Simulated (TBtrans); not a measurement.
# Eigenchannels: C₈ chain between two In chains

The transmission of a C₈ chain between two In chains is taken apart here into eigenchannels, independent ways through the junction (PBE in SIESTA and TBtrans, DZP basis). They are numbered by size at each energy, so that one number can stand for different waves at different energies. Spin–orbit coupling is left out. Both spins are treated alike.

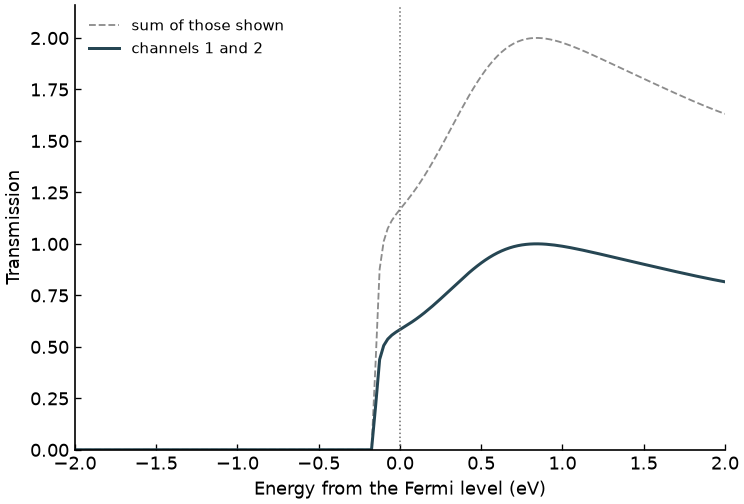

At the Fermi level channel 1, channel 2 and channel 3 pass 0.58, 0.58 and 0.00 of an electron wave for each spin. In this window channel 2 passes more than a tenth only from −0.15 eV on. The leads are straight, evenly spaced chains, which a free chain of such atoms needn't be.

Values given without a source come from calculations.

The run (TBtrans, transmission, PBE, In5C4, 18 atoms, k-mesh 1×1×2, basis DZP, transverse mesh 1×1) took 1.6 s on 4 MPI ranks of Arm Neoverse V1, shared host. The earlier runs whose files it reads are not counted.
